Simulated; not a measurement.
BrH₃NNaSi

Input file:

```
crystal:
  periodic: [false, false, false]
  atoms:
    - {symbol: Br, position_ang: [-4.468864, 0.818519, -0.677357]}
    - {symbol: N, position_ang: [-2.028351, -1.185995, -0.856115]}
    - {symbol: Na, position_ang: [-4.033659, -1.969437, -0.927706]}
    - {symbol: Si, position_ang: [-2.143467, 0.470164, -0.705375]}
    - {symbol: H, position_ang: [-1.084942, -1.566991, -0.896236]}
    - {symbol: H, position_ang: [-1.744955, 1.391192, -1.824932]}
    - {symbol: H, position_ang: [-1.752090, 1.173810, 0.564282]}
basis:
  gaussian:
    orbitals: def2-TZVPD
output: {forces: true, orbitals: {seedname: orbitals}}
hamiltonian:
  xc: {name: PBE0}
```

Command:

```sh
dft run input.yaml --threads 1 --pin off --max-ram 2610MiB --events-out events.jsonl --progress --plain --runs-dir runs
```

Geometry: PBE0-D3(BJ)/def2-SVP.

Computed with isolated molecule in a Gaussian basis; Kohn-Sham density functional theory, functional PBE0.

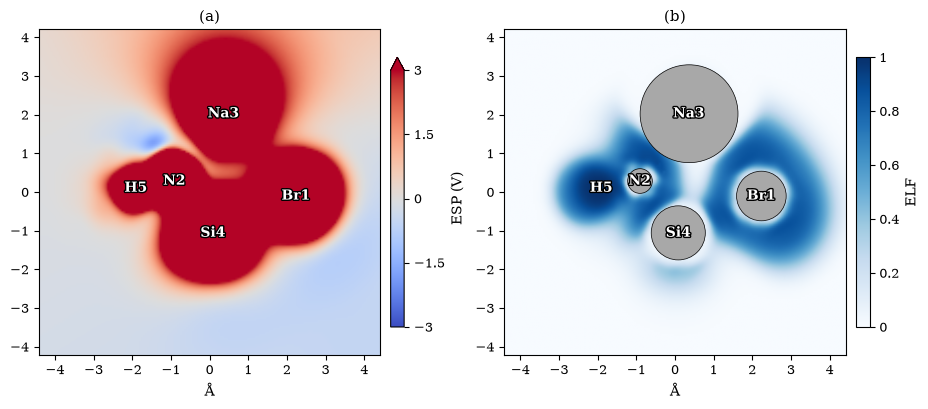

Figure 1. (a) electrostatic potential; (b) electron localisation function on the plane of atoms Na3, N2 and H5. Grey discs cover the atomic cores in the ELF map.

Question: Interpret the plot.

Answer: The plane passes through Br, N, Na, Si and H nuclei.
Si–N (1.67 Å): the ELF peaks at about 0.90 between the atoms; a short, strongly polar bond.
Na–N (2.15 Å): the ELF peaks at about 0.90 in the valence shell of N, 0.7 Å from its nucleus, and is about 0.20 at the midpoint; an ionic contact with no shared pair.
Si–Br (2.35 Å): the ELF peaks at about 0.85 between the atoms (a shared but strongly polarised pair).
Na–Br (2.83 Å): the ELF peaks at about 0.85 in the valence shell of Br, 1.0 Å from its nucleus, and falls to about 0 next to Na; a largely ionic contact.
Na–Si (3.09 Å): the ELF is about 0.30 at the midpoint.
In this plane, outside the dense part of the molecule, the potential is most negative (−1.7 V) near N2.

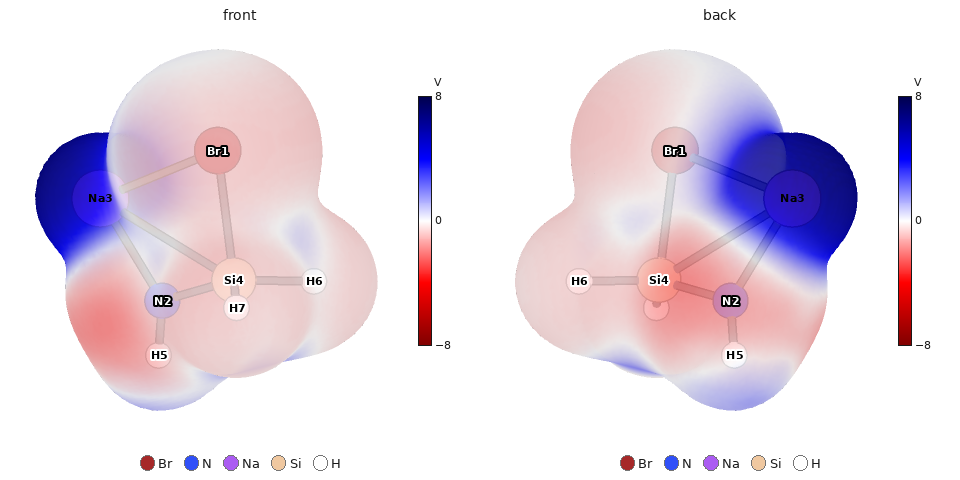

Figure 2. The electrostatic potential painted on the density surface at 0.004 e/bohr³, seen from the front and from behind; red is negative and blue positive.

Question: Describe the electrostatic potential map.

Answer: The most negative region (about −2.0 V, or −46 kcal/mol for a unit charge) lies over N2, the most positive (about +6.9 V, or +159 kcal/mol for a unit charge) over Na3. N2 is a likely acceptor of a hydrogen bond.

Question: How polar is the molecule by this calculation?

Answer: Its dipole moment is 5.75 D.

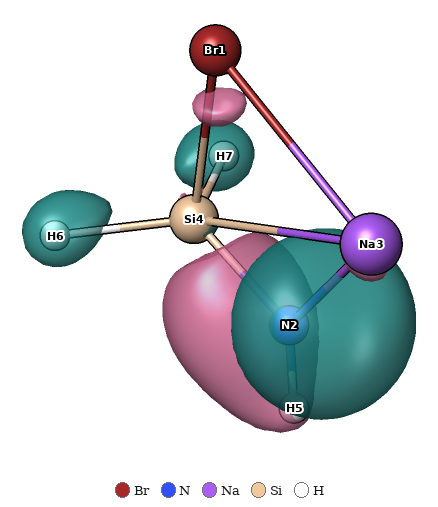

Figure 3. The HOMO−1 at ±0.15 Å⁻³ᐟ² (teal and pink are the two phases), seen at an oblique angle.

Question: Where does this orbital lie, and at what energy?

Answer: Its weight (Hirshfeld) is mainly on N2 (about 60 %), Si4 (about 15 %) and Na3 (about 5 %). Its energy is −7.27 eV.

Cost: the run behind this (7 atoms in its input) took 17 s on one thread of Arm Neoverse V1. The host was shared with other jobs. The program was a development build.
